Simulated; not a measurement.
```xyz
15

C    -0.9694   -0.7226    0.9344
C     0.3033    0.0817    0.6799
C     1.5415   -0.8170    0.7162
Al    0.2350    1.1438   -0.9759
N    -1.2412    1.1486   -1.9535
H    -1.1397   -1.4636    0.1462
H    -0.9141   -1.2738    1.8814
H    -1.8587   -0.0874    0.9804
H     0.4087    0.8134    1.4955
H     1.5029   -1.5869   -0.0623
H     2.4682   -0.2543    0.5699
H     1.6266   -1.3427    1.6752
H     1.4568    2.0096   -1.5095
H    -1.3583    1.6593   -2.8137
H    -2.0832    0.6411   -1.7345
```

Geometry: PBE0-D4/def2-TZVP.

All numbers below come from RKS PBE0-D4/def2-TZVPP.

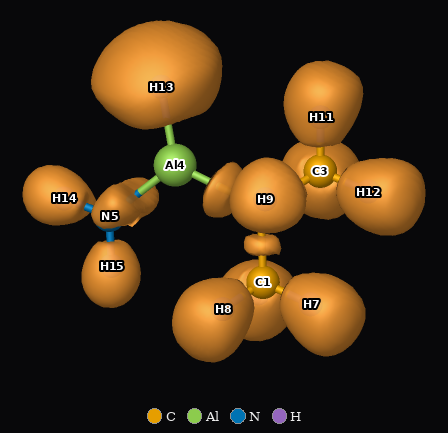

C3H10AlN. Isosurface of the ELF at 0.85 (orange), seen at an oblique angle. Only the valence region is drawn (cores and ρ < 0.01 e/Å³ removed).

Q: What do the ELF domains correspond to?

A: The surface consists of one region between bonded Al–C atoms (shared pairs), two regions between bonded C–C atoms (shared pairs), ten regions around hydrogen nuclei and one lobe of the valence shell of N pointing towards Al.

Values along some short contacts:
C–C (1.53 Å): the ELF peaks at about 0.95 between the atoms, as expected for a shared electron pair. Al–N (1.77 Å): the ELF peaks at about 0.90 in the valence shell of N, 0.6 Å from its nucleus, and is about 0.60 at the midpoint.

The PBE0-D4/def2-TZVPP single point behind this (15 atoms in its input) took 7 s of wall time on one NVIDIA H100 GPU, with 2 threads of AMD EPYC 7R13. The command was `dft run in.yaml --threads 2 --pin off --events-out ev --progress --plain --max-ram 32768MiB --backend cuda --devices 0, --max-vram 18GiB`. The host and GPU were shared, so the time is rough. The program was a development build.
